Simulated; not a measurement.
# Calculations on Si₂H₅OCl

### Relaxation

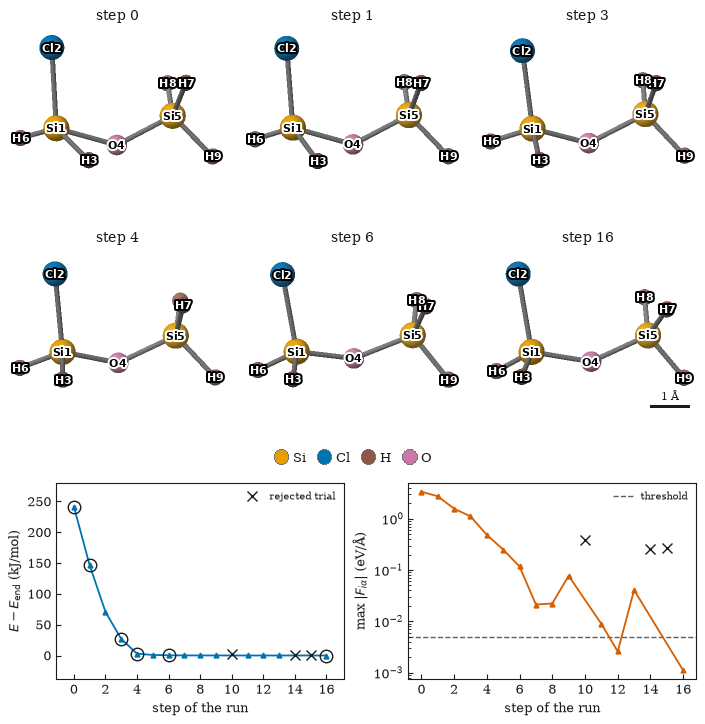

Frames of a relaxation of Si₂H₅OCl (started from a transition state, displaced along its imaginary mode), marked on the history of the run. A ball-and-stick model, seen face on.

Computed with RKS PBE0-D4/def2-TZVP.

The input:
```yaml
crystal:
  periodic: [false, false, false]
  atoms:
    - {symbol: Si, position_ang: [-0.084294, -1.611879, 0.501334]}
    - {symbol: Cl, position_ang: [1.205479, -1.001861, 2.034577]}
    - {symbol: H, position_ang: [0.306947, -1.582309, -0.921474]}
    - {symbol: O, position_ang: [-0.457038, -0.291454, -0.468910]}
    - {symbol: Si, position_ang: [-0.004887, 1.284745, -0.584951]}
    - {symbol: H, position_ang: [-1.312538, -2.009028, 1.285932]}
    - {symbol: H, position_ang: [1.476753, 1.414840, -0.617225]}
    - {symbol: H, position_ang: [-0.549645, 1.975317, 0.608307]}
    - {symbol: H, position_ang: [-0.580676, 1.821731, -1.837491]}
basis:
  gaussian: {orbitals: def2-TZVP}
hamiltonian: {xc: pbe0, dispersion: d4}
relax: {f_tol: 0.005, max_steps: 200}
```

Launched with:
```bash
dft run in.yaml --threads 4 --pin off --events-out ev --progress --plain --max-ram 9574MiB
```

**What happens along the run?**

The largest move after the best rigid fit is that of H3, 1.04 Å. Largest moves by element: H 1.04 Å, O 0.18 Å, Si 0.18 Å, Cl 0.15 Å. Among the contacts that change: Si1–O4 1.680 → 1.619 Å, Si1–Cl2 2.094 → 2.054 Å, Si1–H6 1.511 → 1.477 Å. Among the angles between lasting bonds that change: H3–Si1–O4 59.1° → 109.9°, H3–Si1–H6 136.2° → 112.1°, Cl2–Si1–H3 122.5° → 107.5°. After 13 accepted moves (16 points after the start) the energy has fallen by 241.7 kJ/mol. Largest force component: 3.4 eV/Å at the start, 0.0011 eV/Å at the end. The line search rejected the trial steps at points 10, 14, 15 of the run, counted from 0. The forces were under the threshold at step 12 (counted from 0), but the run went on from there. From step 0 to 1: H3 moves most (0.19 Å), energy −94.9 kJ/mol. From step 1 to 3: H3 moves most (0.39 Å), energy −119.9 kJ/mol. From step 3 to 4: H8 moves most (0.20 Å), energy −23.9 kJ/mol. From step 4 to 6: H7 moves most (0.21 Å), energy −2.64 kJ/mol. From step 6 to 16: O and H atoms move most (0.22 Å), energy −0.30 kJ/mol.

| step | E − E(0), kJ/mol | largest force component, eV/Å | note |
| --- | --- | --- | --- |
| 0 | 0.00 | 3.3608 |  |
| 1 | -94.94 | 2.7330 |  |
| 2 | -170.77 | 1.5703 |  |
| 3 | -214.82 | 1.1109 |  |
| 4 | -238.75 | 0.4850 |  |
| 5 | -240.79 | 0.2506 |  |
| 6 | -241.40 | 0.1172 |  |
| 7 | -241.56 | 0.0213 |  |
| 8 | -241.59 | 0.0223 |  |
| 9 | -241.60 | 0.0773 |  |
| 10 | -239.27 | 0.3826 | rejected |
| 11 | -241.66 | 0.0090 |  |
| 12 | -241.67 | 0.0026 |  |
| 13 | -241.68 | 0.0407 |  |
| 14 | -240.86 | 0.2613 | rejected |
| 15 | -241.51 | 0.2672 | rejected |
| 16 | -241.70 | 0.0011 |  |

### Relaxation

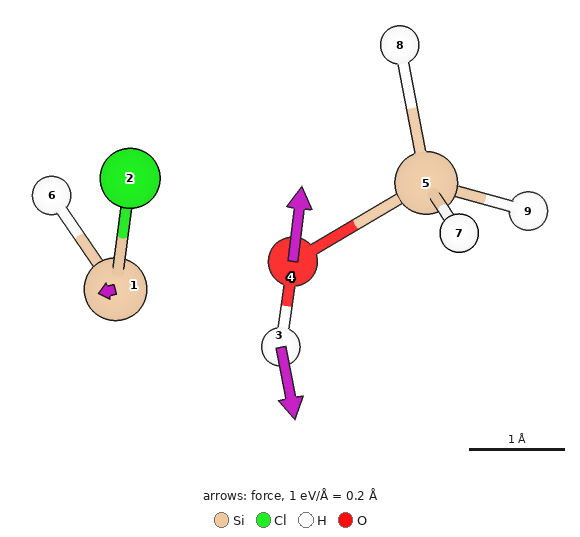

Starting geometry of Si2H5OCl (started from a transition state, displaced along its imaginary mode) with the computed forces as purple arrows. A ball-and-stick model, seen from a free direction.

These are results of an electronic-structure code, RKS PBE0-D4/def2-TZVP, not measurements.

The input:
```yaml
crystal:
  periodic: [false, false, false]
  atoms:
    - {symbol: Si, position_ang: [0.048760, -1.964291, 0.665264]}
    - {symbol: Cl, position_ang: [1.157403, -0.922047, 2.102298]}
    - {symbol: H, position_ang: [0.061396, -1.048959, -1.044934]}
    - {symbol: O, position_ang: [-0.387536, -0.415568, -0.563548]}
    - {symbol: Si, position_ang: [0.027448, 1.255392, -0.603849]}
    - {symbol: H, position_ang: [-1.299772, -1.996158, 1.345019]}
    - {symbol: H, position_ang: [1.499311, 1.361977, -0.603910]}
    - {symbol: H, position_ang: [-0.570121, 1.932721, 0.567376]}
    - {symbol: H, position_ang: [-0.536788, 1.797033, -1.863617]}
basis:
  gaussian: {orbitals: def2-TZVP}
hamiltonian: {xc: pbe0, dispersion: d4}
relax: {f_tol: 0.005, max_steps: 200}
```

Run as
```bash
dft run in.yaml --threads 4 --pin off --events-out ev --progress --plain --max-ram 9574MiB
```

### What follows when this structure is relaxed?

It isn't relaxed: the largest force vector, on O4, is 4.07 eV/Å. The final displacements have little in common with the starting forces (cosine between the two patterns 0.09). Over 13 accepted moves (14 points after the start) the energy falls by 52.9 kJ/mol. Largest force component: 3 eV/Å at the start, 0.0033 eV/Å at the end. The line search rejected the trial step at point 11 of the run, counted from 0. H6 moves most after the best rigid fit: 0.86 Å. By element the largest moves are H 0.86 Å, O 0.33 Å, Cl 0.30 Å, Si 0.27 Å. Some distances before and after: Si1–H3 1.940 → 2.515 Å, Si1–Si5 3.461 → 3.297 Å, Si1–Cl2 2.093 → 2.149 Å, H3–O4 0.913 → 0.962 Å. Bond angles that change, for instance: Cl2–Si1–H6 100.0° → 94.2°, H3–O4–Si5 122.8° → 117.5°, O4–Si5–H8 109.2° → 105.0°. Among other motions, groups turn about O4–Si5 by about 20°.

### Reaction

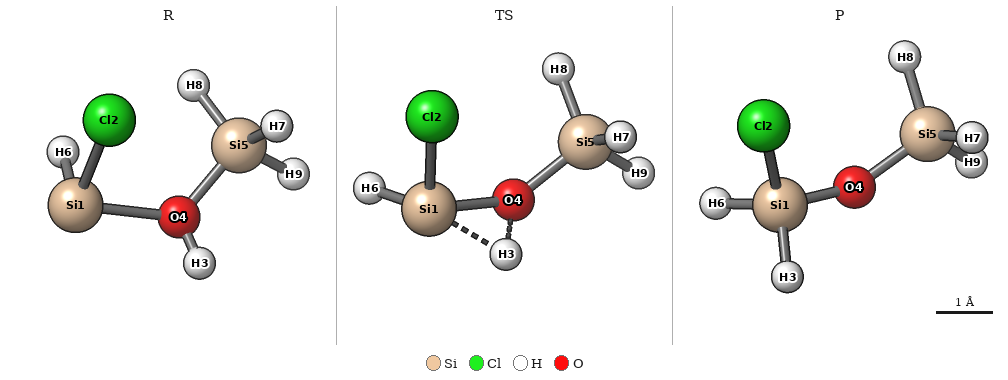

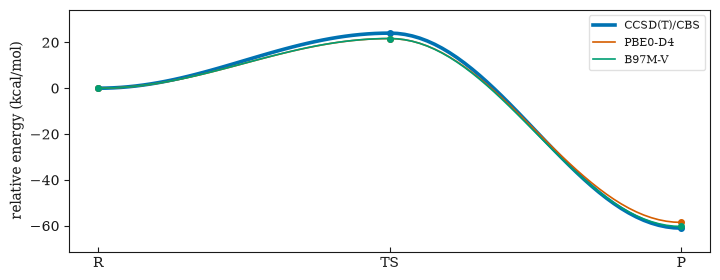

A reaction step of Si2H5OCl, with its energy diagram. The picture is a ball-and-stick view, seen at a tilt. Dashed sticks mark bonds that form or break.

Stationary points at PBE0-D4/def2-TZVP, single-point energies with CCSD(T)/CBS, PBE0-D4, B97M-V (def2-TZVPP where no basis is named). The energies are electronic, without zero-point or thermal terms, and both ends are the relaxed geometries reached downhill from the saddle, with any fragments still in contact. CCSD(T)/CBS stands for a frozen-core estimate: MP2 correlation extrapolated from def2-TZVPP and def2-QZVPP, CCSD(T) minus MP2 from the smaller set.

Describe the step and its energetics.

From R over the saddle to P, a bond forms: Si1–H3 (2.51 → 1.65 → 1.48 Å). A bond breaks: H3–O4 (0.96 → 1.23 → 2.54 Å). Bonds that stay but change much: Si1–O4 (2.02 → 1.85 → 1.62 Å). The saddle has one imaginary mode, 1541i cm⁻¹. The end P keeps a soft imaginary mode of 22i cm⁻¹, so it isn't quite a minimum. With CCSD(T)/CBS the barrier is 24.0 kcal/mol from R and 85.1 kcal/mol from P, and P lies 61.0 kcal/mol below R.

```
      level  barrier from R (kcal/mol)  barrier from P (kcal/mol)  P less R (kcal/mol)
CCSD(T)/CBS                       24.0                       85.1                −61.0
    PBE0-D4                       21.6                       80.2                −58.6
     B97M-V                       21.7                       82.0                −60.3
```

Wall time of the runs with 9 atoms in the input, where recorded: PBE0-D4/def2-TZVPP (3 runs), 1 to 1.1 s each; B97M-V/def2-TZVPP (3 runs), 2.2 to 2.3 s each; PBE0-D4/def2-TZVP (2 runs), 16 to 18 s each; PBE0-D4/def2-TZVP vibrational analysis (3 runs), 38 to 39 s each. They ran on 4 threads of AMD EPYC 9R45. Each time covers all that its run computed. The hosts were shared, and the program was a development build.
